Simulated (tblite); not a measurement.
Frequency calculation, with input and output: C17H11N3

The run: frequency calculation of C17H11N3, SMILES c1cc2ccccc3c4nnccccc4c3c2cn1. Method and program: GFN2-xTB harmonic vibrations, gas phase (tblite 0.8.0).

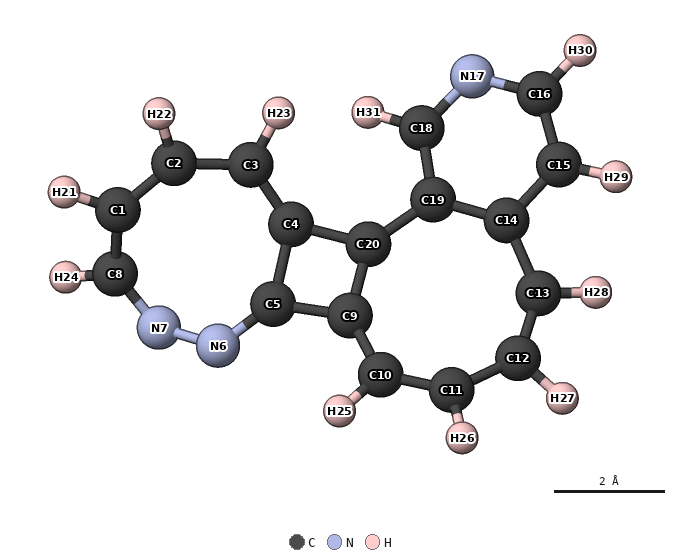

The structure as given in the input (ball-and-stick view, seen at a tilt; atoms are numbered from 1 in the order of the input). Bond lengths as drawn: C–C 1.34 to 1.50 Å, C–H 1.08 to 1.09 Å, C–N 1.27 to 1.32 Å and N–N 1.30 Å.

## Input
```
{"job": {"kind": "ir", "xc": "GFN2-xTB", "basis": "xTB"}, "charge": 0, "multiplicity": 1}
C      4.464209     0.407848    -0.072904
C      3.479747     1.235561    -0.498213
C      2.073869     1.298672    -0.222852
C      1.290717     0.302350     0.246373
C      1.575293    -1.171884     0.276727
N      2.545981    -1.919640     0.606009
N      3.607985    -1.520505     1.250182
C      4.444645    -0.602952     0.960205
C      0.185029    -1.392766    -0.072659
C     -0.384723    -2.556658    -0.655689
C     -1.673780    -2.833776    -0.916073
C     -2.882071    -2.146659    -0.522972
C     -3.231495    -0.888267    -0.219552
C     -2.616055     0.442971    -0.175885
C     -3.536875     1.487678    -0.282024
C     -3.154522     2.807576    -0.102853
N     -1.932814     3.146245     0.263083
C     -1.043595     2.176165     0.355683
C     -1.277482     0.821155     0.079244
C     -0.122736    -0.036987     0.107484
H      5.465362     0.650112    -0.411676
H      3.806494     2.036114    -1.154066
H      1.605652     2.223170    -0.537302
H      5.316430    -0.594088     1.611209
H      0.358679    -3.295364    -0.928645
H     -1.870019    -3.787015    -1.393252
H     -3.711186    -2.847193    -0.470474
H     -4.283502    -0.792884     0.036494
H     -4.572063     1.265126    -0.495204
H     -3.866173     3.615760    -0.204366
H     -0.068217     2.487829     0.698580
```

The first line tells a small driver script what to run in tblite; the rest is the geometry in Å.

Machine: 1 CPU thread, shared host.

Run as:
```bash
OMP_NUM_THREADS=1 python <driver script> task.json out
```

## Output
```
mode    cm-1     km/mol
  1     -36.5      0.80
  2      43.1      0.31
  3      73.3      3.22
  4      84.1      0.77
  5     124.3      1.81
  6     169.2      8.03
  7     184.2      0.83
  8     199.3      8.59
  9     208.1     10.68
 10     238.6      1.24
 11     288.3      9.61
 12     291.5      1.60
 13     317.4      3.62
 14     321.0      3.17
 15     357.2      1.87
 16     400.5      1.06
 17     428.6     10.97
 18     461.9      7.15
 19     483.0      4.25
 20     519.0      4.88
 21     527.8      2.15
 22     576.2      6.80
 23     590.7      3.28
 24     605.3      2.00
 25     657.9     13.34
 26     672.5      4.54
 27     686.9      6.21
 28     698.6      5.03
 29     715.0      7.41
 30     737.4     18.60
 31     757.7      2.34
 32     762.1     10.58
 33     806.7     14.79
 34     822.2     25.65
 35     826.7     19.78
 36     844.4      1.73
 37     854.5     14.32
 38     864.0      6.76
 39     886.9     10.09
 40     892.7      5.21
 41     913.2      1.29
 42     923.8      4.24
 43     926.0      7.46
 44     937.5      1.32
 45     944.0      8.12
 46     960.5      2.62
 47    1007.7     33.20
 48    1049.8     21.13
 49    1078.9     46.34
 50    1126.8      7.33
 51    1135.1      7.52
 52    1180.1     26.93
 53    1188.0     68.04
 54    1199.3      5.60
 55    1246.7      2.08
 56    1264.1      2.31
 57    1283.0      0.82
 58    1292.1      2.36
 59    1312.0     10.53
 60    1329.2      0.55
 61    1338.4     94.95
 62    1350.1      1.76
 63    1380.3      1.41
 64    1393.6      7.18
 65    1402.2     15.57
 66    1435.6      0.72
 67    1458.3      2.13
 68    1469.9      1.72
 69    1527.4      6.51
 70    1540.5     76.97
 71    1566.9     20.22
 72    1608.3      2.02
 73    1638.5     18.59
 74    1652.5     14.52
 75    1661.7      1.26
 76    1749.5      5.54
 77    2985.2     34.63
 78    3000.9      5.44
 79    3018.3     80.67
 80    3021.1      6.57
 81    3036.7     68.41
 82    3041.9     24.00
 83    3049.0     29.36
 84    3060.8     23.72
 85    3063.5     22.19
 86    3081.1     52.74
 87    3093.1     11.43
```

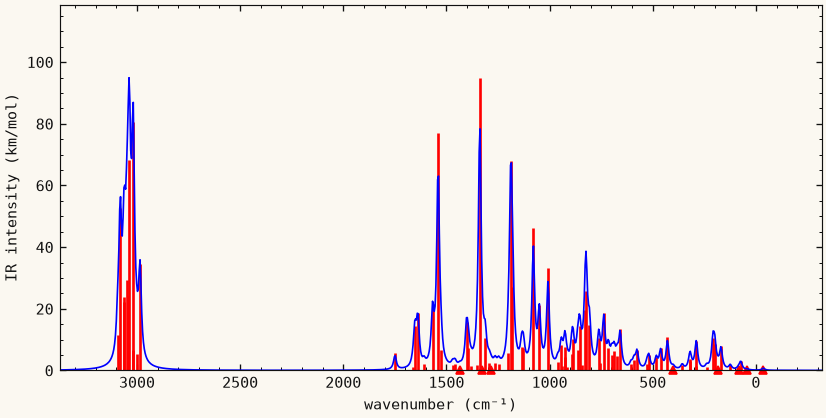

Harmonic infrared spectrum, unscaled: sticks (degenerate modes added up, dark ones marked on the axis) with a Lorentzian envelope of 16 cm⁻¹ full width, scaled to the tallest stick; imaginary modes are drawn at negative wavenumbers. 87 modes from 36i to 3093 cm⁻¹, 1 imaginary beyond 8i (36i cm⁻¹): not a clean minimum; so soft a mode can be a shallow saddle, an incomplete relaxation or noise of the force constants. The strongest line is at 1338 cm⁻¹ (95 km/mol).

## Key numbers

| quantity | value |
| --- | --- |
| outcome | converged |
| total energy | −1376.5284 eV |
| zero-point energy | 142.8160 kcal/mol |
| wall time | 3.5 s |
| peak memory | 0.18 GiB |

Hardware used: one thread of Arm Neoverse V1. The machine was shared with other jobs.
